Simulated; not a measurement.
# Zr2SbSN (built on the sites of a database entry of Zr2SN2): the cell at rest

Aim: bring Zr2SbSN (built on the sites of a database entry of Zr2SN2) to small forces and stress, as phonons need.

Program: an electronic-structure code. Level of theory: DFT PBEsol, scalar-relativistic, plane waves, PseudoDojo norm-conserving pseudopotentials. Results are calculated unless marked as measured.

The structure was built from a prototype and need not be the compound's stable phase.

## 1. Set-up

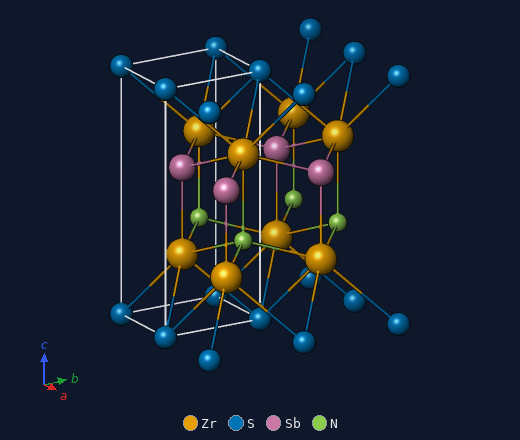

Start, viewed slightly off an axis; zirconium orange, sulfur blue, antimony pink, nitrogen green. 2×2×1 cells are drawn. Bonds to atoms that aren't drawn are left out. Some periodic images of atoms are drawn too.

## 2. A coarse first look

A quick single point on a coarse mesh tells whether the cell has a gap and how far it is from rest, which sets the k mesh and smearing that follow.

File input.yaml:

```yaml
crystal:
  lattice:
    - [3.7718, 0.0, 0.0]
    - [-1.8859, 3.26648, 0.0]
    - [0.0, 0.0, 6.70868]
  atoms:
    - { symbol: Zr, position: [0.6666666667, 0.3333333333, 0.2793] }
    - { symbol: Zr, position: [0.3333333333, 0.6666666667, 0.7207] }
    - { symbol: S, position: [0.0, 0.0, 0.0] }
    - { symbol: Sb, position: [0.6666666667, 0.3333333333, 0.6287] }
    - { symbol: "N", position: [0.3333333333, 0.6666666667, 0.3713] }
kpoints:
  mp_grid: { grid: [6, 6, 4] }
hamiltonian:
  xc: pbesol
  pseudopotentials: { kind: nc, accuracy: standard }
scf:
  occupations: { method: gaussian, width: 0.1 }
output:
  forces: true
  stress: true
  eigenvalues: true
```

Launch:

```console
$ dft run input.yaml --threads 4 --pin off --max-ram 14336MiB --backend cpu --events-out ev --progress --plain --runs-dir out
```

Numbers of over 12 decimals in the logs are rounded to 6 here.

Log:

```text
Engine: dft, aarch64-unknown-linux-gnu
Pseudopotentials: kind: nc
Pseudopotential: Zr, nc, valence charge 12, recommended cutoff 897.975746 eV (normal), Zr.nc.paw (PseudoDojo's, or run here from an input of PseudoDojo's; its table is named by hamiltonian.pseudopotentials.accuracy)
[...]
k-point 0: bands = [... 21 lower, 10.6709, 13.1066, 13.1066, 15.1715, 15.1715, 15.2391, 16.1927, 16.7543, ... 1 higher]
  k-point 1: bands = [... 21 lower, 11.4892, 13.1544, 13.1544, 14.5959, 15.3379, 15.3379, 16.2305, 16.2463, ... 1 higher]
  k-point 2: bands = [... 21 lower, 12.3115, 13.2370, 13.2370, 13.8724, 15.6031, 15.6031, 15.6974, 15.6974, ... 1 higher]
  k-point 23: bands = [... 21 lower, 12.0922, 13.0619, 13.1735, 13.4422, 15.3454, 16.1318, 16.2231, 16.3997, ... 1 higher]
[key lines of the parts left out:]
SCF converged after 10 iterations
Free energy (F): -5800.961940 eV
Fermi energy:    15.121428 eV
P = ⅓ Tr σ = 46.6678 GPa (466.678 kbar)
```

Elapsed: 6 s, on 4 threads of Arm Neoverse V1, shared host; peak memory 0.6 GiB.

This step gave:

```yaml
pressure: 46.67 GPa
volume_per_atom: 16.53 Å³
gap_on_the_k_mesh: 0 eV
```

The coarse mesh shows no gap and a pressure of 46.7 GPa.

## 3. Coarse relaxation

A rough relaxation comes first, because large forces or stress need no tight tolerances yet.

Edit input.yaml of step 2 so:

```diff
@@ -22 +22,6 @@
   eigenvalues: true
+relax:
+  adjacent_minimum: "off"
+  f_tol: 0.05
+  max_steps: 80
+  cell: { stress_tol: 0.5 }
```

Log:

```text
[...]
Crystal: 5 atoms, lattice volume = 82.654 Å³
Basis set: ecut = 1142.878222 eV, 7249 PW (Γ), exchange–correlation on 90×90×150 points (8 copies of the dense FFT grid, shifted against one another)
Bands: 30, of which v1, the nominal top of the filled ones, is band 25 counted from 1 (24 counted from 0)
Symmetry: 6 space group operations
[...]
cell:  # Å, volume = 93.3975 Å³
    - [3.460599, 0, 1.256416078573058e-16]
    - [-1.730299, 2.996966, -6.28208039286529e-17]
    - [2.2347119343741973e-16, 0, 9.005379]
  atoms:
    - { symbol: Zr, position: [0.666667, 0.333333, 0.249370] }
    - { symbol: Zr, position: [0.333333, 0.666667, 0.838518] }
    - { symbol: S, position: [4.609001446306499e-18, 0, 0.020213] }
    - { symbol: Sb, position: [0.666667, 0.333333, 0.592802] }
    - { symbol: N, position: [0.333333, 0.666667, 0.299097] }
[key lines of the parts left out:]
SCF converged after 6 iterations
Free energy (F): -5810.358758 eV
Fermi energy:    13.049806 eV
P = ⅓ Tr σ = 0.0037 GPa (0.037 kbar)
```

Elapsed: 1.9 min, on 4 threads; peak memory 0.72 GiB.

Step by step:

```csv
step,energy less that of the first step (eV),largest force component (eV/Å),pressure (GPa),volume (Å³)
1,0.0000,6.9805,46.67,82.65
2,-3.6285,4.1190,12.45,93.14
3,-4.9084,2.9721,0.55,96.88
4,-5.8931,2.8159,-4.32,96.89
5,-6.9053,2.8114,-6.66,95.49
6,-7.8862,2.1714,-2.83,92.28
7,-8.5458,1.0965,3.73,90.61
8,-8.8353,0.5418,0.93,92.23
9,-8.9625,0.3900,-1.44,91.60
10,-8.9780,0.2359,-0.55,90.77
11,-8.9810,0.0237,0.19,90.43
12*,-9.2015,0.0274,3.48,90.43
13,-9.3232,0.5200,-1.32,93.77
14,-9.3732,0.5139,-0.14,93.07
15,-9.3933,0.1591,0.12,93.41
16,-9.3950,0.0227,-0.04,93.40
17*,-9.3968,0.0227,0.00,93.40
```

Relaxation steps marked * repeat the geometry before them on a plane-wave basis chosen anew for their cell, so energy and pressure can jump there.

The run keeps the 6 symmetry operations that it works with, so distortions that break them were not tested.

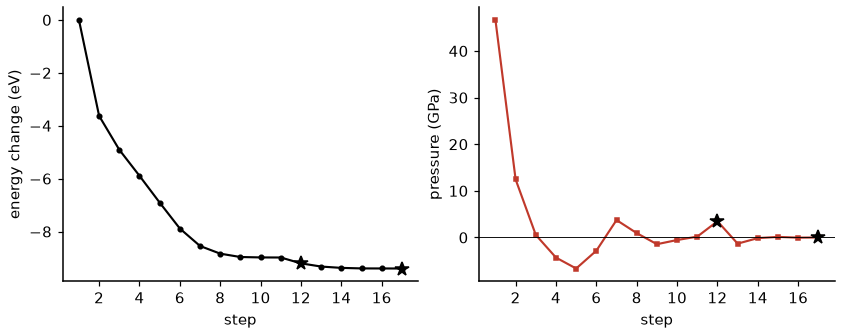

Energy and pressure along the relaxation. Stars mark steps on a basis chosen anew.

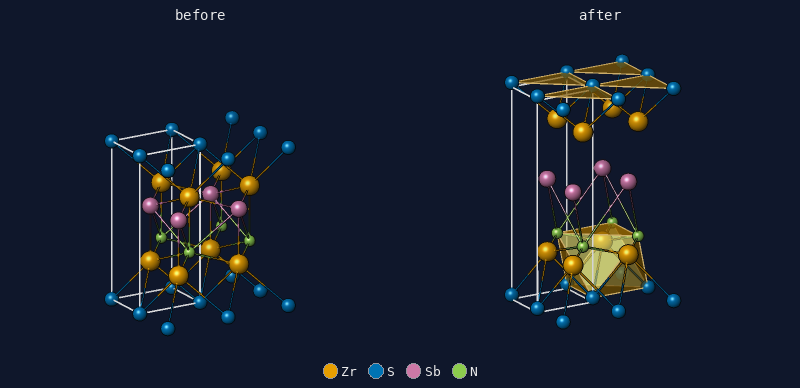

Before and after, at one scale. Bonds to atoms that aren't drawn are left out.

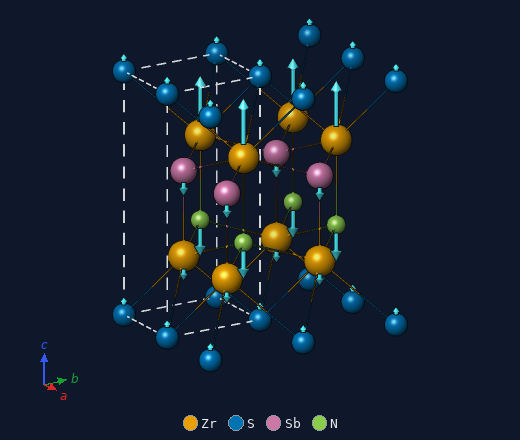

Displacements in the relaxation, exaggerated, measured against the changing cell; the longest in the cell stands for 1.06 Å. Bonds to atoms that aren't drawn are left out. 2×2×1 cells are drawn. Some periodic images of atoms are drawn too.

```csv
cell as run,before,after,change
a (Å),3.772,3.461,-8.3 %
b (Å),3.772,3.461,-8.3 %
c (Å),6.709,9.005,+34.2 %
volume (Å³/atom),16.53,18.68,+13.0 %
```

The atoms that moved most (Å, as changes of fractional coordinates times the final cell):

```csv
atom,dx,dy,dz,length
Zr2,0.000,0.000,1.061,1.061
N5,0.000,0.000,-0.650,0.650
Sb4,0.000,0.000,-0.323,0.323
Zr1,0.000,0.000,-0.270,0.270
S3,0.000,0.000,0.182,0.182
```

The relaxed structure:

```cif
data_structure
_symmetry_space_group_name_H-M 'P 1'
_symmetry_Int_Tables_number 1
_cell_length_a 3.4606
_cell_length_b 3.4606
_cell_length_c 9.0054
_cell_angle_alpha 90.000
_cell_angle_beta 90.000
_cell_angle_gamma 120.000
_cell_volume 93.40
loop_
_atom_site_label
_atom_site_type_symbol
_atom_site_fract_x
_atom_site_fract_y
_atom_site_fract_z
_atom_site_occupancy
Zr1 Zr 0.66667 0.33333 0.24937 1
Zr2 Zr 0.33333 0.66667 0.83852 1
S3 S 0.00000 0.00000 0.02021 1
Sb4 Sb 0.66667 0.33333 0.59280 1
N5 N 0.33333 0.66667 0.29910 1
```

This step gave:

| Item | Value |
| --- | --- |
| pressure | 0.003704 GPa |
| volume per atom | 18.68 Å³ |

In this step the volume went from 16.53 to 18.68 Å³/atom.

## 4. Relaxation

The cell and atoms are relaxed, since residual forces and stress would shift the frequencies.

File input.yaml:

```yaml
crystal:
  lattice:
    - [3.4605987078, 0.0, 0.0]
    - [-1.7302993539, 2.9969663933, 0.0]
    - [0.0, 0.0, 9.0053794621]
  atoms:
    - { symbol: Zr, position: [0.6666666667, 0.3333333333, 0.2493697953] }
    - { symbol: Zr, position: [0.3333333333, 0.6666666667, 0.8385181808] }
    - { symbol: S, position: [0.0, 0.0, 0.0202133913] }
    - { symbol: Sb, position: [0.6666666667, 0.3333333333, 0.5928017375] }
    - { symbol: "N", position: [0.3333333333, 0.6666666667, 0.2990968951] }
kpoints:
  mp_grid: { grid: [12, 12, 4] }
hamiltonian:
  xc: pbesol
  pseudopotentials: { kind: nc, accuracy: standard }
scf:
  occupations: { method: gaussian, width: 0.1 }
output:
  forces: true
  stress: true
  eigenvalues: true
  write_density: true
  write_potential: true
  elf: true
  volumetric_format: npy
relax:
  adjacent_minimum: "off"
  f_tol: 0.005
  max_steps: 80
  cell: { stress_tol: 0.05 }
```

Log:

```text
[...]
Crystal: 5 atoms, lattice volume = 93.397 Å³
Basis set: ecut = 1142.878222 eV, 8329 PW (Γ), exchange–correlation on 80×80×200 points (8 copies of the dense FFT grid, shifted against one another)
Bands: 30, of which v1, the nominal top of the filled ones, is band 25 counted from 1 (24 counted from 0)
Symmetry: 6 space group operations
[...]
k-points: 69 of 576 (time reversal used)
[...]
SCF iter   1: F=—  HF=-5815.234593 eV  |F-HF|=—  |Δ(HF+E_count)|=         —  Δρ=8.63e-2  dr2=4.48e1  ethr=3.10e-3  ⟨swp⟩=6.4  Hψ=9139  notcnv=0
[...]
SCF iter  11: F=-5810.364653 eV  HF=-5810.364653 eV  |F-HF|=6.39e-8  |Δ(HF+E_count)|=   1.41e-7  Δρ=4.63e-6  dr2=8.43e-8  ethr=2.00e-10  ⟨swp⟩=14.2  Hψ=22249  notcnv=0
SCF 1 converged in 11 iterations: F = -5810.364653 eV  dr2 = 8.43e-8
relax step   1: F+E_penalty+E_count = -5810.36465277 eV  Δ(F+E_penalty+E_count) = +0.000e0 eV  max|allowed force component| = 7.388e-2 eV/Å  Δτ_max = 0.0000 Å  P = -0.096 GPa  Ω = 93.397 Å³  (11 SCF iters, dr2 threshold 1.00e-7 eV, accepted)
Crystal: 5 atoms, lattice volume = 93.502 Å³
Basis set: ecut = 1142.878222 eV, 8305 PW (Γ), exchange–correlation on 80×80×200 points (8 copies of the dense FFT grid, shifted against one another)
[...]
SCF iter   7: F=-5810.365566 eV  HF=-5810.365566 eV  |F-HF|=5.45e-8  |Δ(HF+E_count)|=   1.26e-7  Δρ=6.80e-6  dr2=1.02e-7  ethr=7.11e-10  ⟨swp⟩=13.3  Hψ=18734  notcnv=0
SCF 2 converged in 7 iterations: F = -5810.365566 eV  dr2 = 1.02e-7
relax step   2: F+E_penalty+E_count = -5810.36556589 eV  Δ(F+E_penalty+E_count) = -9.131e-4 eV  max|allowed force component| = 1.106e-1 eV/Å  Δτ_max = 0.0164 Å  P = -0.155 GPa  Ω = 93.502 Å³  energy of the carried Pulay correction = -7.373e-6 eV  (7 SCF iters, dr2 threshold 3.55e-7 eV, accepted)
Crystal: 5 atoms, lattice volume = 93.257 Å³
Basis set: ecut = 1142.878222 eV, 8245 PW (Γ), exchange–correlation on 80×80×200 points (8 copies of the dense FFT grid, shifted against one another)
[...]
SCF iter   6: F=-5810.365926 eV  HF=-5810.365926 eV  |F-HF|=1.16e-7  |Δ(HF+E_count)|=   2.46e-7  Δρ=8.66e-6  dr2=1.64e-7  ethr=1.00e-9  ⟨swp⟩=13.3  Hψ=18986  notcnv=0
SCF 3 converged in 6 iterations: F = -5810.365926 eV  dr2 = 1.64e-7
relax step   3: F+E_penalty+E_count = -5810.36592553 eV  Δ(F+E_penalty+E_count) = -3.596e-4 eV  max|allowed force component| = 4.727e-2 eV/Å  Δτ_max = 0.0121 Å  P = +0.101 GPa  Ω = 93.257 Å³  energy of the carried Pulay correction = +9.866e-6 eV  (6 SCF iters, dr2 threshold 5.00e-7 eV, accepted)
[...]
relax step   4: F+E_penalty+E_count = -5810.36624579 eV  Δ(F+E_penalty+E_count) = -3.203e-4 eV  max|allowed force component| = 6.739e-3 eV/Å  Δτ_max = 0.0067 Å  P = +0.015 GPa  Ω = 93.369 Å³  energy of the carried Pulay correction = +1.981e-6 eV  (6 SCF iters, dr2 threshold 1.40e-7 eV, accepted)
[...]
relax step   5: F+E_penalty+E_count = -5810.36624969 eV  Δ(F+E_penalty+E_count) = -3.909e-6 eV  max|allowed force component| = 2.409e-3 eV/Å  Δτ_max = 0.0003 Å  P = +0.002 GPa  Ω = 93.383 Å³  energy of the carried Pulay correction = +9.921e-7 eV  (6 SCF iters, dr2 threshold 2.84e-9 eV, accepted)
[...]
SCF iter   1: F=—  HF=-5810.366321 eV  |F-HF|=—  |Δ(HF+E_count)|=         —  Δρ=6.44e-6  dr2=1.25e-8  ethr=7.06e-7  ⟨swp⟩=4.1  Hψ=15949  notcnv=0
eigensolver tolerance schedule: the retry pair's looser diagonalisation over-reported the residual by 28236.05 of it (diagonalisation noise at an unbounded share of the residual, at the tolerance the schedule requests for it); recorded, not acted on — ethr = c·dr2/N_el stays at c = 1.0e-1
[...]
SCF iter   2: F=—  HF=-5810.366253 eV  |F-HF|=—  |Δ(HF+E_count)|=   6.80e-5  Δρ=3.66e-6  dr2=5.53e-9  ethr=2.50e-11  ⟨swp⟩=4.1  Hψ=6969  notcnv=0
[...]
SCF iter   6: F=-5810.366253 eV  HF=-5810.366253 eV  |F-HF|=1.82e-11  |Δ(HF+E_count)|=  1.09e-11  Δρ=5.64e-8  dr2=1.84e-11  ethr=1.00e-12  ⟨swp⟩=7.0  Hψ=10483  notcnv=0
SCF 6 converged in 6 iterations: F = -5810.366253 eV  dr2 = 1.84e-11
relax step   6: F+E_penalty+E_count = -5810.36625322 eV  Δ(F+E_penalty+E_count) = -3.530e-6 eV  max|allowed force component| = 2.398e-3 eV/Å  Δτ_max = 0.0000 Å  P = +0.002 GPa  Ω = 93.383 Å³  stress off target by 1.34e-2 GPa  SCF on the basis re-selected at this cell (its energy is not comparable with the rows above)  (6 SCF iters)
[...]
SCF converged after 6 iterations
Free energy (F): -5810.366253 eV
[...]
Internal energy: -5810.354350 eV  (E = F + TS)
E sigma→0 (E₀):  -5810.360302 eV
Entropy (-TS):   -0.011903 eV (-2.381 meV/atom)
Fermi energy:    13.080903 eV
[...]
--- Forces (eV/Å), atoms counted from 1 ---
  atom   1  Zr     0.00000000     0.00000000     0.00239732
  atom   2  Zr     0.00000000     0.00000000    -0.00237927
  atom   3  S      0.00000000     0.00000000     0.00108908
  atom   4  Sb     0.00000000    -0.00000000     0.00056542
  atom   5  N      0.00000000     0.00000000    -0.00167360
  max |Σ_I F_I| component: 1.06e-6 eV/Å
--- Stress (GPa, compression-positive) ---
       -0.003429       0.000000       0.000000
        0.000000      -0.003429       0.000000
        0.000000       0.000000       0.013416
  P = ⅓ Tr σ = 0.0022 GPa (0.022 kbar)
--- Band table (eV; the first three rows and the last of 69) ---
  k-point 0: bands = [... 21 lower, 10.0764, 12.0247, 12.4797, 13.8192, 13.8192, 14.1761, 14.1761, 14.9517, ... 1 higher]
  k-point 1: bands = [... 21 lower, 10.0776, 11.3509, 12.9584, 13.8173, 13.8173, 14.2648, 14.2648, 15.0906, ... 1 higher]
  k-point 2: bands = [... 21 lower, 10.0788, 10.8685, 13.1770, 13.8164, 13.8164, 14.3882, 14.3882, 15.0508, ... 1 higher]
  k-point 68: bands = [... 21 lower, 9.6419, 10.0102, 10.2746, 10.7982, 13.1801, 13.6804, 14.4367, 15.5543, ... 1 higher]
--- Relaxed structure (5 steps of the walk, 5 accepted, 1 SCFs on fresh bases) ---
[...]
cell:  # Å, volume = 93.3834 Å³
    - [3.451594, -6.664882211386226e-19, 0]
    - [-1.725797, 2.989168, 0]
    - [0, 0, 9.051060]
  atoms:
    - { symbol: Zr, position: [0.666667, 0.333333, 0.248181] }
    - { symbol: Zr, position: [0.333333, 0.666667, 0.839552] }
    - { symbol: S, position: [0, 0, 0.020880] }
    - { symbol: Sb, position: [0.666667, 0.333333, 0.592835] }
    - { symbol: N, position: [0.333333, 0.666667, 0.298552] }
```

Elapsed: 2.3 min, on 4 threads; peak memory 0.99 GiB; 8.9 min of CPU time.

(Continued in part 2 of 2.)

[Logs are printed without paths, hosts, clocks, repeated set-up lines and the standing remarks that a program may print on its own settings, such as how far it seeks lower states.]

[Hosts, paths, dates, database ids (printed as entryN), source tags and the programs' standing remarks are cut or masked in the printed files.]
